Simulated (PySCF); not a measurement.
**Geometry relaxation of C2H8GeSi**

The run: geometry relaxation of C2H8GeSi, multiplicity 3, SMILES [CH3][Ge][CH2][SiH3]. Method and program: PBE0-D3(BJ)/def2-SVP geometry optimisation, gas phase (PySCF 2.14.0).

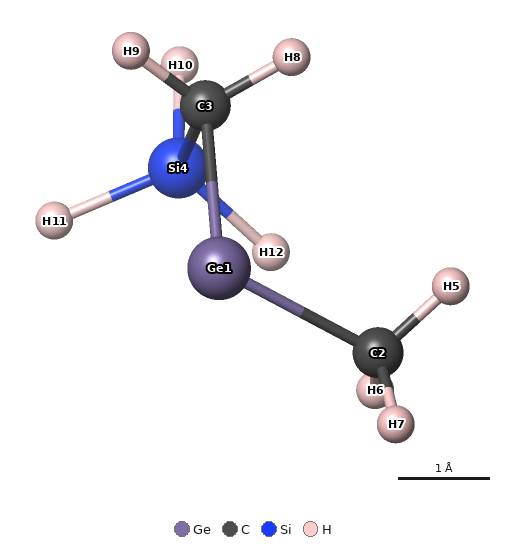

Fig. 1: The structure as given in the input (ball-and-stick view, seen at a tilt; atoms are numbered from 1 in the order of the input). Sticks mark near contacts.

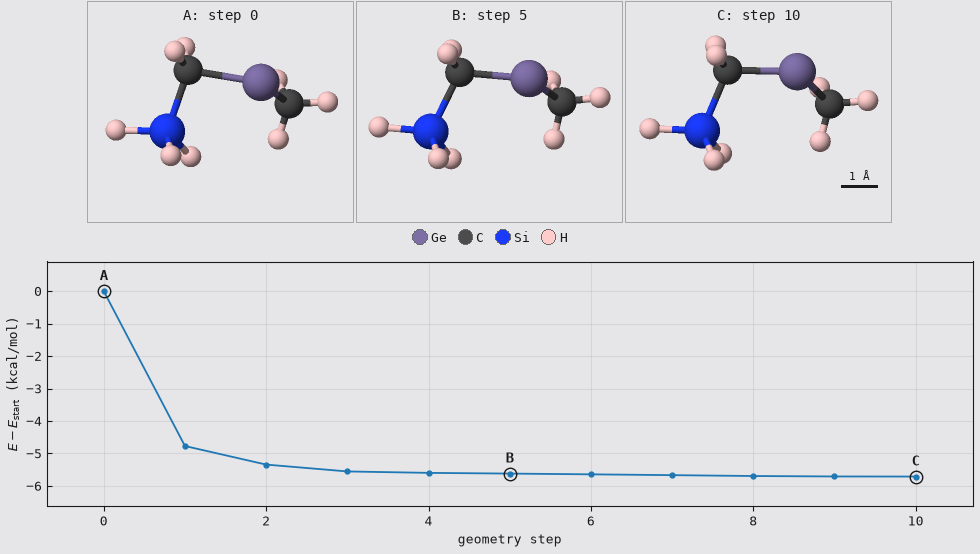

Fig. 2: Frames of the relaxation (ball-and-stick view, seen at a tilt) above the curves, on which the letters mark them (steps are counted from 0).

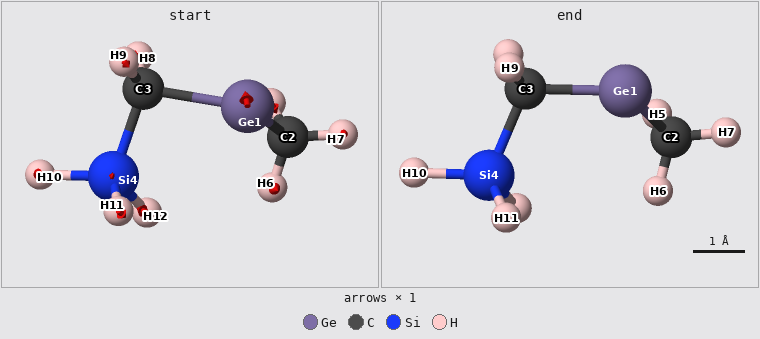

Fig. 3: Before (left) and after (right) the relaxation, at one scale (ball-and-stick view, seen at a tilt). The red arrows give the displacements, at true length. After 10 geometry steps the energy has fallen by 5.71 kcal/mol. Largest force component: 1.3 eV/Å at the start, 0.0089 eV/Å at the end. Ge1 moves most after the best rigid fit: 0.40 Å. Largest moves by element: Ge 0.40 Å, H 0.30 Å, Si 0.10 Å, C 0.08 Å. Distances before and after: Ge1–C3 2.116 → 1.984 Å, Ge1–C2 2.043 → 1.979 Å, Si4–H12 1.446 → 1.496 Å, C3–Si4 1.852 → 1.882 Å. Among the angles that change: Ge1–C3–Si4 99.9° → 111.4°, C2–Ge1–C3 109.5° → 118.5°, Si4–C3–H9 115.1° → 109.4°. (Atoms are counted from 1 in the order of the input.)

The input that produced these results follows, with the program's output.

Input file:
```
{"job": {"xc": "PBE0", "basis": "def2-SVP", "d3": "d3bj", "grid": 2, "kind": "geom", "shake": 0.01}, "charge": 0, "multiplicity": 3}
Ge     0.919758    -0.159189     1.321917
C      2.022783    -0.822490    -0.264787
C     -0.581778     1.163913     0.633289
Si    -1.707573    -0.041253    -0.209732
H      2.301185     0.036902    -0.873926
H      1.453512    -1.512045    -0.867687
H      2.935491    -1.307925     0.100542
H     -0.071366     1.897954    -0.016686
H     -1.021648     1.691210     1.494758
H     -2.781881     0.733104    -0.909123
H     -2.396921    -0.872510     0.820894
H     -1.033071    -0.835257    -1.212459
```

The first line tells a small driver script what to run in PySCF; the rest is the geometry in Å.

Launched with:
```bash
OMP_NUM_THREADS=1 python <driver script> task.json out
```

The program's output:
```
step   0  E = -2446.54649386  max force = 0.024685
step   1  E = -2446.55409467  max force = 0.011257
step   2  E = -2446.55500601  max force = 0.004105
step   3  E = -2446.55534297  max force = 0.001202
step   4  E = -2446.55541288  max force = 0.000880
step   5  E = -2446.55544808  max force = 0.000564
step   6  E = -2446.55548487  max force = 0.000495
step   7  E = -2446.55552484  max force = 0.000636
step   8  E = -2446.55556719  max force = 0.000825
step   9  E = -2446.55558932  max force = 0.000536
step  10  E = -2446.55559391  max force = 0.000173
optimisation converged
```

Trajectory as extended XYZ (Å, eV, eV/Å), 9 of the 11 frames kept, from step=0 to step=10:
```
12
Properties=species:S:1:pos:R:3:forces:R:3 step=0 energy=-66573.92106
Ge    0.9198   -0.1592    1.3219   -0.2070   0.6818  -1.0823
C     2.0228   -0.8225   -0.2648    0.0581   0.2955   1.0723
C    -0.5818    1.1639    0.6333    1.2693  -0.5143   0.6832
Si   -1.7076   -0.0413   -0.2097   -1.1664   0.7646   0.4960
H     2.3012    0.0369   -0.8739    0.0756   0.4053  -0.1006
H     1.4535   -1.5120   -0.8677   -0.4394  -0.5331  -0.3085
H     2.9355   -1.3079    0.1005    0.0428  -0.0604   0.0269
H    -0.0714    1.8980   -0.0167   -0.0182  -0.1500   0.0739
H    -1.0216    1.6912    1.4948   -0.0643  -0.1302  -0.0874
H    -2.7819    0.7331   -0.9091   -0.1402  -0.0289  -0.1764
H    -2.3969   -0.8725    0.8209    0.0909  -0.1486  -0.0430
H    -1.0331   -0.8353   -1.2125    0.4988  -0.5817  -0.5540
12
Properties=species:S:1:pos:R:3:forces:R:3 step=1 energy=-66574.12789
Ge    0.9601   -0.0968    1.2554   -0.1569   0.1904  -0.3873
C     2.0920   -0.8191   -0.2276   -0.1280   0.1252   0.1891
C    -0.5536    1.1028    0.6235    0.5788  -0.3757   0.2772
Si   -1.8141    0.0077   -0.2236   -0.2712   0.2309   0.1216
H     2.3623    0.0245   -0.8804    0.0197   0.0184   0.0030
H     1.5311   -1.5670   -0.8041   -0.0190  -0.0484   0.0094
H     3.0086   -1.2694    0.1738    0.0078  -0.0248   0.0287
H    -0.0610    1.8330   -0.0390   -0.1193   0.0726   0.0108
H    -0.9676    1.6187    1.5022   -0.0317   0.0583  -0.0549
H    -2.9002    0.7973   -0.8897   -0.0068   0.0541  -0.0532
H    -2.4734   -0.8575    0.7984    0.0560  -0.1063  -0.0298
H    -1.1457   -0.8016   -1.2719    0.0703  -0.1948  -0.1146
12
Properties=species:S:1:pos:R:3:forces:R:3 step=2 energy=-66574.15269
Ge    0.9612   -0.0798    1.2301   -0.0024   0.0496  -0.0439
C     2.0912   -0.8127   -0.2219   -0.0196   0.0181   0.0493
C    -0.5367    1.0903    0.6233    0.2111  -0.1962   0.0958
Si   -1.8214    0.0114   -0.2233   -0.1461   0.1303  -0.0092
H     2.3702    0.0215   -0.8839    0.0214  -0.0199  -0.0116
H     1.5336   -1.5723   -0.7883    0.0179  -0.0111  -0.0102
H     3.0024   -1.2599    0.1973   -0.0023  -0.0101  -0.0048
H    -0.0698    1.8337   -0.0425   -0.0974   0.0755  -0.0185
H    -0.9497    1.6070    1.5018   -0.0504   0.0454  -0.0302
H    -2.9070    0.8214   -0.8730    0.0325   0.0056  -0.0072
H    -2.4645   -0.8796    0.7883    0.0362  -0.0455  -0.0222
H    -1.1710   -0.8086   -1.2908   -0.0009  -0.0416   0.0127
12
Properties=species:S:1:pos:R:3:forces:R:3 step=4 energy=-66574.16376
Ge    0.9895   -0.0505    1.2019    0.0255   0.0270   0.0289
C     2.1294   -0.8244   -0.2158   -0.0006  -0.0224  -0.0181
C    -0.5357    1.0774    0.6213   -0.0453  -0.0090  -0.0442
Si   -1.8537    0.0292   -0.2220    0.0298  -0.0216  -0.0159
H     2.4246   -0.0208   -0.9079    0.0031  -0.0040  -0.0002
H     1.5850   -1.6085   -0.7622   -0.0008   0.0075  -0.0039
H     3.0334   -1.2582    0.2326   -0.0044   0.0007   0.0082
H    -0.1348    1.8545   -0.0514    0.0016   0.0061   0.0066
H    -0.9575    1.5868    1.5016    0.0058  -0.0151   0.0160
H    -2.9370    0.8734   -0.8258    0.0025   0.0035   0.0087
H    -2.4670   -0.9072    0.7669   -0.0091   0.0089   0.0017
H    -1.2376   -0.7792   -1.3222   -0.0080   0.0184   0.0121
12
Properties=species:S:1:pos:R:3:forces:R:3 step=5 energy=-66574.16472
Ge    1.0020   -0.0315    1.1982    0.0173   0.0236  -0.0004
C     2.1330   -0.8295   -0.2153   -0.0063  -0.0142  -0.0047
C    -0.5382    1.0787    0.6211   -0.0290   0.0131  -0.0248
Si   -1.8535    0.0303   -0.2243    0.0205  -0.0155   0.0042
H     2.4310   -0.0393   -0.9213    0.0013   0.0032   0.0040
H     1.5847   -1.6198   -0.7484   -0.0057   0.0035   0.0007
H     3.0357   -1.2597    0.2392   -0.0026  -0.0023   0.0029
H    -0.1531    1.8668   -0.0485    0.0118  -0.0047   0.0122
H    -0.9616    1.5782    1.5067    0.0043  -0.0196   0.0090
H    -2.9404    0.8801   -0.8119   -0.0081   0.0021   0.0012
H    -2.4600   -0.9186    0.7569   -0.0065   0.0082   0.0031
H    -1.2411   -0.7632   -1.3353    0.0031   0.0026  -0.0074
12
Properties=species:S:1:pos:R:3:forces:R:3 step=6 energy=-66574.16572
Ge    1.0205    0.0009    1.1938    0.0060   0.0142  -0.0232
C     2.1297   -0.8370   -0.2152   -0.0103  -0.0038   0.0087
C    -0.5410    1.0854    0.6228    0.0038   0.0254   0.0045
Si   -1.8452    0.0304   -0.2291    0.0004  -0.0009   0.0159
H     2.4307   -0.0668   -0.9416    0.0008   0.0066   0.0054
H     1.5689   -1.6334   -0.7257   -0.0075  -0.0004   0.0033
H     3.0309   -1.2660    0.2434   -0.0004  -0.0060  -0.0042
H    -0.1746    1.8893   -0.0385    0.0124  -0.0081   0.0125
H    -0.9684    1.5662    1.5171   -0.0041  -0.0164  -0.0012
H    -2.9429    0.8794   -0.7968   -0.0107  -0.0023  -0.0060
H    -2.4394   -0.9372    0.7414    0.0003   0.0024   0.0028
H    -1.2308   -0.7388   -1.3544    0.0092  -0.0108  -0.0183
12
Properties=species:S:1:pos:R:3:forces:R:3 step=8 energy=-66574.16796
Ge    1.0741    0.1070    1.1787   -0.0055  -0.0091  -0.0232
C     2.0905   -0.8612   -0.2170   -0.0056   0.0099   0.0155
C    -0.5433    1.1221    0.6375    0.0424   0.0223   0.0414
Si   -1.7948    0.0311   -0.2459   -0.0239   0.0124   0.0079
H     2.3986   -0.1547   -1.0024    0.0005   0.0021   0.0003
H     1.4736   -1.6605   -0.6527   -0.0027  -0.0033   0.0005
H     2.9871   -1.3035    0.2381    0.0010  -0.0077  -0.0091
H    -0.2290    1.9731    0.0103   -0.0038  -0.0015  -0.0002
H    -0.9922    1.5352    1.5550   -0.0183   0.0024  -0.0138
H    -2.9404    0.8435   -0.7711    0.0008  -0.0042  -0.0095
H    -2.3329   -0.9989    0.6925    0.0118  -0.0093  -0.0011
H    -1.1528   -0.6607   -1.4059    0.0032  -0.0138  -0.0086
12
Properties=species:S:1:pos:R:3:forces:R:3 step=9 energy=-66574.16856
Ge    1.0928    0.1459    1.1722   -0.0020  -0.0076  -0.0066
C     2.0676   -0.8703   -0.2182   -0.0009   0.0047   0.0056
C    -0.5420    1.1401    0.6465    0.0245   0.0084   0.0276
Si   -1.7689    0.0321   -0.2519   -0.0142   0.0055  -0.0014
H     2.3771   -0.1879   -1.0240   -0.0002  -0.0010  -0.0016
H     1.4263   -1.6655   -0.6256    0.0009  -0.0014  -0.0012
H     2.9621   -1.3232    0.2308    0.0000  -0.0029  -0.0041
H    -0.2480    2.0076    0.0327   -0.0058   0.0011  -0.0045
H    -1.0029    1.5266    1.5696   -0.0124   0.0059  -0.0089
H    -2.9344    0.8214   -0.7680    0.0041  -0.0008  -0.0036
H    -2.2791   -1.0232    0.6740    0.0081  -0.0069  -0.0020
H    -1.1119   -0.6312   -1.4211   -0.0021  -0.0049   0.0007
12
Properties=species:S:1:pos:R:3:forces:R:3 step=10 energy=-66574.16868
Ge    1.0971    0.1548    1.1714    0.0000  -0.0026   0.0017
C     2.0597   -0.8727   -0.2191   -0.0008   0.0004  -0.0007
C    -0.5410    1.1458    0.6506    0.0062   0.0013   0.0089
Si   -1.7604    0.0325   -0.2528   -0.0031  -0.0003  -0.0024
H     2.3688   -0.1959   -1.0298   -0.0003  -0.0011  -0.0011
H     1.4116   -1.6659   -0.6197    0.0012  -0.0001  -0.0011
H     2.9539   -1.3294    0.2265    0.0001   0.0003  -0.0003
H    -0.2526    2.0168    0.0392   -0.0021   0.0004  -0.0032
H    -1.0073    1.5265    1.5733   -0.0039   0.0032  -0.0029
H    -2.9308    0.8145   -0.7688    0.0023   0.0007   0.0003
H    -2.2618   -1.0303    0.6694    0.0027  -0.0026  -0.0012
H    -1.0985   -0.6243   -1.4232   -0.0023   0.0005   0.0021
```

Summary:

- outcome: converged
- total energy: −2446.555594 hartree
- ⟨S²⟩: 2.002
- dipole moment: 0.66 D
- point group: C1
- hardware: 1 CPU thread, shared host
- wall time: 2.4 min
- peak memory: 0.61 GiB

Hardware: one thread of Arm Neoverse V2. The machine was shared with other jobs.
